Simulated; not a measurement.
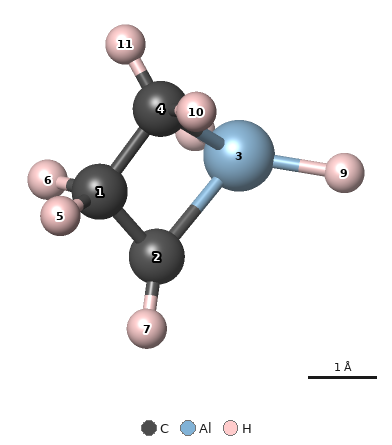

Fig. 1: The starting structure (ball-and-stick view, seen at a tilt; atoms are numbered from 1 in the order of the input). Sticks mark near contacts.

## Molecular dynamics of C3H7Al (part 1 of 3)

System: C3H7Al.
Method: UKS B3LYP-D4/def2-SVP.

It belongs to a series of runs on one base structure; here: dynamics from the highest image of the converged band. Figures and captions count atoms from 1; the log counts them from 0 in places.

### Input file
```yaml
crystal:
  periodic: [false, false, false]
  atoms:
    - { symbol: C, position_ang: [0.352374, 0.836756, -0.574076] }
    - { symbol: C, position_ang: [-0.051845, 0.963506, 0.825354] }
    - { symbol: Al, position_ang: [-0.722895, -0.998636, 0.873022] }
    - { symbol: C, position_ang: [0.503132, -0.686081, -0.761523] }
    - { symbol: H, position_ang: [1.140756, 1.525046, -0.943147] }
    - { symbol: H, position_ang: [-0.580246, 1.198438, -1.085483] }
    - { symbol: H, position_ang: [0.256058, 1.868033, 1.382125] }
    - { symbol: H, position_ang: [-2.271163, -0.87868, 0.458762] }
    - { symbol: H, position_ang: [-0.316342, -1.856325, 2.155465] }
    - { symbol: H, position_ang: [1.543107, -0.979123, -0.552731] }
    - { symbol: H, position_ang: [0.212562, -1.049934, -1.757171] }
magnetization:
  spin_polarized: true
basis:
  gaussian: { orbitals: def2-SVP }
hamiltonian:
  xc: b3lyp
  dispersion: d4
md:
  timestep: 0.5
  n_steps: 200
  ensemble: nve
  temperature: 300.0
  initial_velocities: maxwell_boltzmann
  seed: 3819
```

Run on 2 threads of Intel Xeon (Sapphire Rapids), 16 GiB of memory available, shared host.

Launched with:
```bash
dft run input.yaml --threads 2 --pin off --max-ram 3072MiB --backend cpu --events-out ev --progress --plain --runs-dir out
```

### What the program printed
```
Engine: dft, x86_64-unknown-linux-gnu
Functional definition: B3LYP
  parameter a0 = 0.2
  parameter ax = 0.72
  parameter ac = 0.81
  exchange = (1 - a0 - ax)*slater_x + ax*b88_x + a0*exact_x
  correlation = (1 - ac)*vwn_rpa_c + ac*lyp_c
1052 factors; integrals over basis functions are off by at most 3.7e-4 eV
mean field evaluation 1: about -9807.8317 eV, gradient 3.6e1 eV
mean field evaluation 2: about -9796.3486 eV, gradient 5.5e1 eV
mean field evaluation 4: about -9814.6755 eV, gradient 3.8e0 eV
mean field evaluation 8: about -9814.7852 eV, gradient 9.5e-2 eV
mean field evaluation 16: about -9814.7853 eV, gradient 2.9e-5 eV
mean field -9814.78530500 eV, -360.6867072583 hartree, gradient 2.9e-5 eV, S^2 0.000000; 2 other end points of the search recorded, 0 dependent functions left out
the calculation of the forces begins
reference -9814.78556223 eV, -360.6867167114 hartree; 19, 19 occupied and 76, 76 virtual orbitals, 1052 factors
md step     0: t =     0.00 fs  T =   300.0 K  F+E_penalty+E_count = -9815.12189164 eV  E_kin = 0.349002 eV  conserved = -9814.77288964 eV  (52 SCF iters)
these checks for a lower state are left out or cut short: starts, cluster_reference, orbital_swaps, neighbouring_geometries, increment
1052 factors; integrals over basis functions are off by at most 3.7e-4 eV
mean field evaluation 32: about -9814.7801 eV, gradient 2.9e-5 eV
mean field -9814.78008244 eV, -360.6865153329 hartree, gradient 2.9e-5 eV, S^2 0.000000; 0 other end points of the search recorded, 0 dependent functions left out
the calculation of the forces begins
reference -9814.78033984 eV, -360.6865247922 hartree; 19, 19 occupied and 76, 76 virtual orbitals, 1052 factors
md step     1: t =     0.50 fs  T =   295.3 K  F+E_penalty+E_count = -9815.11638140 eV  E_kin = 0.343571 eV  conserved = -9814.77281058 eV  (36 SCF iters, 3 dispersion substeps)
[... from here on the SCF iterations and repeated set-up lines of each step are left out, up to the last step ...]
md step     2: t =     1.00 fs  T =   282.5 K  F+E_penalty+E_count = -9815.10120935 eV  E_kin = 0.328599 eV  conserved = -9814.77260989 eV  (33 SCF iters, 3 dispersion substeps)
md step     3: t =     1.50 fs  T =   264.0 K  F+E_penalty+E_count = -9815.07950256 eV  E_kin = 0.307157 eV  conserved = -9814.77234540 eV  (33 SCF iters, 3 dispersion substeps)
md step     4: t =     2.00 fs  T =   243.5 K  F+E_penalty+E_count = -9815.05539849 eV  E_kin = 0.283306 eV  conserved = -9814.77209217 eV  (32 SCF iters, 3 dispersion substeps)
md step     5: t =     2.50 fs  T =   224.3 K  F+E_penalty+E_count = -9815.03286817 eV  E_kin = 0.260948 eV  conserved = -9814.77192036 eV  (34 SCF iters, 3 dispersion substeps)
md step     6: t =     3.00 fs  T =   208.7 K  F+E_penalty+E_count = -9815.01462112 eV  E_kin = 0.242750 eV  conserved = -9814.77187128 eV  (33 SCF iters, 3 dispersion substeps)
md step     7: t =     3.50 fs  T =   197.3 K  F+E_penalty+E_count = -9815.00146374 eV  E_kin = 0.229522 eV  conserved = -9814.77194182 eV  (33 SCF iters, 3 dispersion substeps)
md step     8: t =     4.00 fs  T =   189.3 K  F+E_penalty+E_count = -9814.99233312 eV  E_kin = 0.220243 eV  conserved = -9814.77209013 eV  (34 SCF iters, 3 dispersion substeps)
md step     9: t =     4.50 fs  T =   182.8 K  F+E_penalty+E_count = -9814.98493463 eV  E_kin = 0.212679 eV  conserved = -9814.77225555 eV  (34 SCF iters, 3 dispersion substeps)
md step    10: t =     5.00 fs  T =   175.6 K  F+E_penalty+E_count = -9814.97668179 eV  E_kin = 0.204300 eV  conserved = -9814.77238194 eV  (34 SCF iters, 3 dispersion substeps)
md step    11: t =     5.50 fs  T =   166.0 K  F+E_penalty+E_count = -9814.96558758 eV  E_kin = 0.193156 eV  conserved = -9814.77243137 eV  (34 SCF iters, 3 dispersion substeps)
md step    12: t =     6.00 fs  T =   153.4 K  F+E_penalty+E_count = -9814.95088336 eV  E_kin = 0.178496 eV  conserved = -9814.77238745 eV  (34 SCF iters, 3 dispersion substeps)
md step    13: t =     6.50 fs  T =   138.4 K  F+E_penalty+E_count = -9814.93329225 eV  E_kin = 0.161038 eV  conserved = -9814.77225441 eV  (34 SCF iters, 3 dispersion substeps)
md step    14: t =     7.00 fs  T =   122.8 K  F+E_penalty+E_count = -9814.91495320 eV  E_kin = 0.142894 eV  conserved = -9814.77205873 eV  (34 SCF iters, 3 dispersion substeps)
md step    15: t =     7.50 fs  T =   109.3 K  F+E_penalty+E_count = -9814.89898196 eV  E_kin = 0.127132 eV  conserved = -9814.77184974 eV  (34 SCF iters, 3 dispersion substeps)
md step    16: t =     8.00 fs  T =   100.6 K  F+E_penalty+E_count = -9814.88867413 eV  E_kin = 0.116981 eV  conserved = -9814.77169264 eV  (33 SCF iters, 3 dispersion substeps)
md step    17: t =     8.50 fs  T =    98.7 K  F+E_penalty+E_count = -9814.88647895 eV  E_kin = 0.114830 eV  conserved = -9814.77164848 eV  (34 SCF iters, 3 dispersion substeps)
md step    18: t =     9.00 fs  T =   104.3 K  F+E_penalty+E_count = -9814.89306289 eV  E_kin = 0.121316 eV  conserved = -9814.77174648 eV  (35 SCF iters, 3 dispersion substeps)
md step    19: t =     9.50 fs  T =   116.0 K  F+E_penalty+E_count = -9814.90687497 eV  E_kin = 0.134909 eV  conserved = -9814.77196634 eV  (36 SCF iters, 3 dispersion substeps)
md step    20: t =    10.00 fs  T =   130.9 K  F+E_penalty+E_count = -9814.92447236 eV  E_kin = 0.152229 eV  conserved = -9814.77224379 eV  (36 SCF iters, 3 dispersion substeps)
md step    21: t =    10.50 fs  T =   145.3 K  F+E_penalty+E_count = -9814.94151925 eV  E_kin = 0.169023 eV  conserved = -9814.77249637 eV  (51 SCF iters, 3 dispersion substeps)
md step    22: t =    11.00 fs  T =   155.9 K  F+E_penalty+E_count = -9814.95407142 eV  E_kin = 0.181418 eV  conserved = -9814.77265311 eV  (49 SCF iters, 3 dispersion substeps)
md step    23: t =    11.50 fs  T =   160.8 K  F+E_penalty+E_count = -9814.95969023 eV  E_kin = 0.187016 eV  conserved = -9814.77267465 eV  (49 SCF iters, 3 dispersion substeps)
md step    24: t =    12.00 fs  T =   159.5 K  F+E_penalty+E_count = -9814.95806618 eV  E_kin = 0.185506 eV  conserved = -9814.77256038 eV  (45 SCF iters, 3 dispersion substeps)
md step    25: t =    12.50 fs  T =   153.6 K  F+E_penalty+E_count = -9814.95102391 eV  E_kin = 0.178676 eV  conserved = -9814.77234835 eV  (47 SCF iters, 3 dispersion substeps)
md step    26: t =    13.00 fs  T =   146.0 K  F+E_penalty+E_count = -9814.94191898 eV  E_kin = 0.169813 eV  conserved = -9814.77210594 eV  (46 SCF iters, 3 dispersion substeps)
md step    27: t =    13.50 fs  T =   139.8 K  F+E_penalty+E_count = -9814.93456920 eV  E_kin = 0.162656 eV  conserved = -9814.77191296 eV  (68 SCF iters, 3 dispersion substeps)
md step    28: t =    14.00 fs  T =   137.7 K  F+E_penalty+E_count = -9814.93200748 eV  E_kin = 0.160173 eV  conserved = -9814.77183437 eV  (45 SCF iters, 3 dispersion substeps)
md step    29: t =    14.50 fs  T =   140.6 K  F+E_penalty+E_count = -9814.93547604 eV  E_kin = 0.163582 eV  conserved = -9814.77189400 eV  (45 SCF iters, 3 dispersion substeps)
md step    30: t =    15.00 fs  T =   147.8 K  F+E_penalty+E_count = -9814.94405108 eV  E_kin = 0.171984 eV  conserved = -9814.77206722 eV  (45 SCF iters, 3 dispersion substeps)
md step    31: t =    15.50 fs  T =   157.1 K  F+E_penalty+E_count = -9814.95502660 eV  E_kin = 0.182734 eV  conserved = -9814.77229261 eV  (47 SCF iters, 3 dispersion substeps)
md step    32: t =    16.00 fs  T =   165.4 K  F+E_penalty+E_count = -9814.96486146 eV  E_kin = 0.192362 eV  conserved = -9814.77249969 eV  (45 SCF iters, 3 dispersion substeps)
md step    33: t =    16.50 fs  T =   169.9 K  F+E_penalty+E_count = -9814.97028829 eV  E_kin = 0.197657 eV  conserved = -9814.77263128 eV  (45 SCF iters, 3 dispersion substeps)
md step    34: t =    17.00 fs  T =   169.0 K  F+E_penalty+E_count = -9814.96923593 eV  E_kin = 0.196584 eV  conserved = -9814.77265239 eV  (47 SCF iters, 3 dispersion substeps)
md step    35: t =    17.50 fs  T =   162.3 K  F+E_penalty+E_count = -9814.96139570 eV  E_kin = 0.188842 eV  conserved = -9814.77255329 eV  (45 SCF iters, 3 dispersion substeps)
md step    36: t =    18.00 fs  T =   151.3 K  F+E_penalty+E_count = -9814.94837792 eV  E_kin = 0.176027 eV  conserved = -9814.77235084 eV  (45 SCF iters, 3 dispersion substeps)
md step    37: t =    18.50 fs  T =   138.7 K  F+E_penalty+E_count = -9814.93342116 eV  E_kin = 0.161328 eV  conserved = -9814.77209314 eV  (45 SCF iters, 3 dispersion substeps)
md step    38: t =    19.00 fs  T =   127.9 K  F+E_penalty+E_count = -9814.92060344 eV  E_kin = 0.148746 eV  conserved = -9814.77185707 eV  (45 SCF iters, 3 dispersion substeps)
md step    39: t =    19.50 fs  T =   122.0 K  F+E_penalty+E_count = -9814.91362602 eV  E_kin = 0.141899 eV  conserved = -9814.77172663 eV  (45 SCF iters, 3 dispersion substeps)
md step    40: t =    20.00 fs  T =   122.7 K  F+E_penalty+E_count = -9814.91451362 eV  E_kin = 0.142757 eV  conserved = -9814.77175647 eV  (45 SCF iters, 3 dispersion substeps)
md step    41: t =    20.50 fs  T =   129.7 K  F+E_penalty+E_count = -9814.92278932 eV  E_kin = 0.150849 eV  conserved = -9814.77194002 eV  (45 SCF iters, 3 dispersion substeps)
md step    42: t =    21.00 fs  T =   140.4 K  F+E_penalty+E_count = -9814.93558506 eV  E_kin = 0.163376 eV  conserved = -9814.77220903 eV  (33 SCF iters, 3 dispersion substeps)
md step    43: t =    21.50 fs  T =   151.5 K  F+E_penalty+E_count = -9814.94869509 eV  E_kin = 0.176231 eV  conserved = -9814.77246456 eV  (35 SCF iters, 3 dispersion substeps)
md step    44: t =    22.00 fs  T =   159.4 K  F+E_penalty+E_count = -9814.95810226 eV  E_kin = 0.185482 eV  conserved = -9814.77261987 eV  (46 SCF iters, 3 dispersion substeps)
md step    45: t =    22.50 fs  T =   162.2 K  F+E_penalty+E_count = -9814.96133417 eV  E_kin = 0.188704 eV  conserved = -9814.77262981 eV  (45 SCF iters, 3 dispersion substeps)
md step    46: t =    23.00 fs  T =   159.6 K  F+E_penalty+E_count = -9814.95818976 eV  E_kin = 0.185691 eV  conserved = -9814.77249827 eV  (36 SCF iters, 3 dispersion substeps)
md step    47: t =    23.50 fs  T =   153.4 K  F+E_penalty+E_count = -9814.95068983 eV  E_kin = 0.178417 eV  conserved = -9814.77227275 eV  (45 SCF iters, 3 dispersion substeps)
md step    48: t =    24.00 fs  T =   146.4 K  F+E_penalty+E_count = -9814.94233506 eV  E_kin = 0.170306 eV  conserved = -9814.77202945 eV  (44 SCF iters, 3 dispersion substeps)
md step    49: t =    24.50 fs  T =   141.9 K  F+E_penalty+E_count = -9814.93690919 eV  E_kin = 0.165058 eV  conserved = -9814.77185122 eV  (45 SCF iters, 3 dispersion substeps)
md step    50: t =    25.00 fs  T =   142.2 K  F+E_penalty+E_count = -9814.93718769 eV  E_kin = 0.165389 eV  conserved = -9814.77179878 eV  (45 SCF iters, 3 dispersion substeps)
md step    51: t =    25.50 fs  T =   147.9 K  F+E_penalty+E_count = -9814.94399406 eV  E_kin = 0.172107 eV  conserved = -9814.77188728 eV  (35 SCF iters, 3 dispersion substeps)
md step    52: t =    26.00 fs  T =   158.1 K  F+E_penalty+E_count = -9814.95595911 eV  E_kin = 0.183877 eV  conserved = -9814.77208164 eV  (35 SCF iters, 3 dispersion substeps)
md step    53: t =    26.50 fs  T =   170.0 K  F+E_penalty+E_count = -9814.97005208 eV  E_kin = 0.197737 eV  conserved = -9814.77231467 eV  (33 SCF iters, 3 dispersion substeps)
md step    54: t =    27.00 fs  T =   180.6 K  F+E_penalty+E_count = -9814.98261423 eV  E_kin = 0.210098 eV  conserved = -9814.77251608 eV  (33 SCF iters, 3 dispersion substeps)
md step    55: t =    27.50 fs  T =   187.2 K  F+E_penalty+E_count = -9814.99046381 eV  E_kin = 0.217830 eV  conserved = -9814.77263389 eV  (34 SCF iters, 3 dispersion substeps)
md step    56: t =    28.00 fs  T =   188.3 K  F+E_penalty+E_count = -9814.99173457 eV  E_kin = 0.219093 eV  conserved = -9814.77264170 eV  (34 SCF iters, 3 dispersion substeps)
md step    57: t =    28.50 fs  T =   183.8 K  F+E_penalty+E_count = -9814.98631647 eV  E_kin = 0.213780 eV  conserved = -9814.77253683 eV  (35 SCF iters, 3 dispersion substeps)
md step    58: t =    29.00 fs  T =   175.0 K  F+E_penalty+E_count = -9814.97590441 eV  E_kin = 0.203565 eV  conserved = -9814.77233893 eV  (34 SCF iters, 3 dispersion substeps)
md step    59: t =    29.50 fs  T =   164.7 K  F+E_penalty+E_count = -9814.96366985 eV  E_kin = 0.191578 eV  conserved = -9814.77209156 eV  (49 SCF iters, 3 dispersion substeps)
md step    60: t =    30.00 fs  T =   156.2 K  F+E_penalty+E_count = -9814.95354183 eV  E_kin = 0.181681 eV  conserved = -9814.77186121 eV  (55 SCF iters, 3 dispersion substeps)
md step    61: t =    30.50 fs  T =   152.5 K  F+E_penalty+E_count = -9814.94914996 eV  E_kin = 0.177429 eV  conserved = -9814.77172098 eV  (35 SCF iters, 3 dispersion substeps)
md step    62: t =    31.00 fs  T =   155.6 K  F+E_penalty+E_count = -9814.95268812 eV  E_kin = 0.180966 eV  conserved = -9814.77172184 eV  (34 SCF iters, 3 dispersion substeps)
md step    63: t =    31.50 fs  T =   165.3 K  F+E_penalty+E_count = -9814.96413787 eV  E_kin = 0.192272 eV  conserved = -9814.77186620 eV  (36 SCF iters, 3 dispersion substeps)
md step    64: t =    32.00 fs  T =   179.8 K  F+E_penalty+E_count = -9814.98124386 eV  E_kin = 0.209141 eV  conserved = -9814.77210298 eV  (34 SCF iters, 3 dispersion substeps)
md step    65: t =    32.50 fs  T =   196.0 K  F+E_penalty+E_count = -9815.00030639 eV  E_kin = 0.227957 eV  conserved = -9814.77234955 eV  (33 SCF iters, 3 dispersion substeps)
md step    66: t =    33.00 fs  T =   210.5 K  F+E_penalty+E_count = -9815.01746173 eV  E_kin = 0.244936 eV  conserved = -9814.77252587 eV  (33 SCF iters, 3 dispersion substeps)
md step    67: t =    33.50 fs  T =   221.2 K  F+E_penalty+E_count = -9815.02993858 eV  E_kin = 0.257358 eV  conserved = -9814.77258036 eV  (33 SCF iters, 3 dispersion substeps)
md step    68: t =    34.00 fs  T =   227.3 K  F+E_penalty+E_count = -9815.03687781 eV  E_kin = 0.264376 eV  conserved = -9814.77250139 eV  (33 SCF iters, 3 dispersion substeps)
md step    69: t =    34.50 fs  T =   229.7 K  F+E_penalty+E_count = -9815.03951848 eV  E_kin = 0.267200 eV  conserved = -9814.77231832 eV  (48 SCF iters, 3 dispersion substeps)
md step    70: t =    35.00 fs  T =   230.9 K  F+E_penalty+E_count = -9815.04073032 eV  E_kin = 0.268635 eV  conserved = -9814.77209491 eV  (33 SCF iters, 3 dispersion substeps)
md step    71: t =    35.50 fs  T =   233.9 K  F+E_penalty+E_count = -9815.04400831 eV  E_kin = 0.272097 eV  conserved = -9814.77191176 eV  (46 SCF iters, 3 dispersion substeps)
md step    72: t =    36.00 fs  T =   241.0 K  F+E_penalty+E_count = -9815.05221100 eV  E_kin = 0.280372 eV  conserved = -9814.77183882 eV  (42 SCF iters, 3 dispersion substeps)
md step    73: t =    36.50 fs  T =   253.2 K  F+E_penalty+E_count = -9815.06648404 eV  E_kin = 0.294580 eV  conserved = -9814.77190443 eV  (43 SCF iters, 3 dispersion substeps)
md step    74: t =    37.00 fs  T =   269.7 K  F+E_penalty+E_count = -9815.08582511 eV  E_kin = 0.313742 eV  conserved = -9814.77208289 eV  (44 SCF iters, 3 dispersion substeps)
md step    75: t =    37.50 fs  T =   288.1 K  F+E_penalty+E_count = -9815.10747544 eV  E_kin = 0.335166 eV  conserved = -9814.77230895 eV  (45 SCF iters, 3 dispersion substeps)
md step    76: t =    38.00 fs  T =   305.5 K  F+E_penalty+E_count = -9815.12792119 eV  E_kin = 0.355412 eV  conserved = -9814.77250915 eV  (36 SCF iters, 3 dispersion substeps)
md step    77: t =    38.50 fs  T =   319.3 K  F+E_penalty+E_count = -9815.14403868 eV  E_kin = 0.371410 eV  conserved = -9814.77262829 eV  (51 SCF iters, 3 dispersion substeps)
md step    78: t =    39.00 fs  T =   327.8 K  F+E_penalty+E_count = -9815.15398147 eV  E_kin = 0.381343 eV  conserved = -9814.77263800 eV  (49 SCF iters, 3 dispersion substeps)
md step    79: t =    39.50 fs  T =   331.0 K  F+E_penalty+E_count = -9815.15765374 eV  E_kin = 0.385121 eV  conserved = -9814.77253293 eV  (48 SCF iters, 3 dispersion substeps)
md step    80: t =    40.00 fs  T =   330.5 K  F+E_penalty+E_count = -9815.15679818 eV  E_kin = 0.384470 eV  conserved = -9814.77232851 eV  (50 SCF iters, 3 dispersion substeps)
md step    81: t =    40.50 fs  T =   328.9 K  F+E_penalty+E_count = -9815.15472958 eV  E_kin = 0.382665 eV  conserved = -9814.77206453 eV  (49 SCF iters, 3 dispersion substeps)
md step    82: t =    41.00 fs  T =   330.0 K  F+E_penalty+E_count = -9815.15567059 eV  E_kin = 0.383862 eV  conserved = -9814.77180823 eV  (48 SCF iters, 3 dispersion substeps)
md step    83: t =    41.50 fs  T =   337.0 K  F+E_penalty+E_count = -9815.16367215 eV  E_kin = 0.392029 eV  conserved = -9814.77164284 eV  (48 SCF iters, 3 dispersion substeps)
md step    84: t =    42.00 fs  T =   352.2 K  F+E_penalty+E_count = -9815.18132553 eV  E_kin = 0.409691 eV  conserved = -9814.77163450 eV  (48 SCF iters, 3 dispersion substeps)
md step    85: t =    42.50 fs  T =   375.6 K  F+E_penalty+E_count = -9815.20876662 eV  E_kin = 0.436972 eV  conserved = -9814.77179485 eV  (48 SCF iters, 3 dispersion substeps)
md step    86: t =    43.00 fs  T =   405.3 K  F+E_penalty+E_count = -9815.24352397 eV  E_kin = 0.471457 eV  conserved = -9814.77206670 eV  (45 SCF iters, 3 dispersion substeps)
md step    87: t =    43.50 fs  T =   437.6 K  F+E_penalty+E_count = -9815.28141353 eV  E_kin = 0.509067 eV  conserved = -9814.77234659 eV  (52 SCF iters, 3 dispersion substeps)
md step    88: t =    44.00 fs  T =   469.0 K  F+E_penalty+E_count = -9815.31814100 eV  E_kin = 0.545611 eV  conserved = -9814.77252959 eV  (46 SCF iters, 3 dispersion substeps)
md step    89: t =    44.50 fs  T =   497.2 K  F+E_penalty+E_count = -9815.35093366 eV  E_kin = 0.578384 eV  conserved = -9814.77254999 eV  (36 SCF iters, 3 dispersion substeps)
md step    90: t =    45.00 fs  T =   521.9 K  F+E_penalty+E_count = -9815.37956878 eV  E_kin = 0.607165 eV  conserved = -9814.77240330 eV  (35 SCF iters, 3 dispersion substeps)
md step    91: t =    45.50 fs  T =   545.2 K  F+E_penalty+E_count = -9815.40644494 eV  E_kin = 0.634297 eV  conserved = -9814.77214755 eV  (33 SCF iters, 3 dispersion substeps)
md step    92: t =    46.00 fs  T =   570.6 K  F+E_penalty+E_count = -9815.43566934 eV  E_kin = 0.663784 eV  conserved = -9814.77188548 eV  (33 SCF iters, 3 dispersion substeps)
md step    93: t =    46.50 fs  T =   601.5 K  F+E_penalty+E_count = -9815.47145433 eV  E_kin = 0.699728 eV  conserved = -9814.77172617 eV  (32 SCF iters, 3 dispersion substeps)
md step    94: t =    47.00 fs  T =   640.1 K  F+E_penalty+E_count = -9815.51642656 eV  E_kin = 0.744689 eV  conserved = -9814.77173715 eV  (31 SCF iters, 3 dispersion substeps)
md step    95: t =    47.50 fs  T =   686.5 K  F+E_penalty+E_count = -9815.57057843 eV  E_kin = 0.798665 eV  conserved = -9814.77191332 eV  (31 SCF iters, 3 dispersion substeps)
md step    96: t =    48.00 fs  T =   738.5 K  F+E_penalty+E_count = -9815.63132224 eV  E_kin = 0.859137 eV  conserved = -9814.77218489 eV  (31 SCF iters, 3 dispersion substeps)
md step    97: t =    48.50 fs  T =   792.6 K  F+E_penalty+E_count = -9815.69452737 eV  E_kin = 0.922068 eV  conserved = -9814.77245959 eV  (31 SCF iters, 3 dispersion substeps)
md step    98: t =    49.00 fs  T =   845.2 K  F+E_penalty+E_count = -9815.75593812 eV  E_kin = 0.983274 eV  conserved = -9814.77266438 eV  (30 SCF iters, 3 dispersion substeps)
md step    99: t =    49.50 fs  T =   893.6 K  F+E_penalty+E_count = -9815.81233811 eV  E_kin = 1.039575 eV  conserved = -9814.77276268 eV  (30 SCF iters, 3 dispersion substeps)
md step   100: t =    50.00 fs  T =   936.4 K  F+E_penalty+E_count = -9815.86215672 eV  E_kin = 1.089404 eV  conserved = -9814.77275289 eV  (30 SCF iters, 3 dispersion substeps)
md step   101: t =    50.50 fs  T =   973.8 K  F+E_penalty+E_count = -9815.90553604 eV  E_kin = 1.132880 eV  conserved = -9814.77265568 eV  (30 SCF iters, 3 dispersion substeps)
```

Cost: the B3LYP-D4/def2-SVP dynamics run behind this (11 atoms in its input) needed 7.9 min of wall time on 2 threads of Intel Xeon Platinum 8488C (Sapphire Rapids). The machine was shared, and the program was a development build.
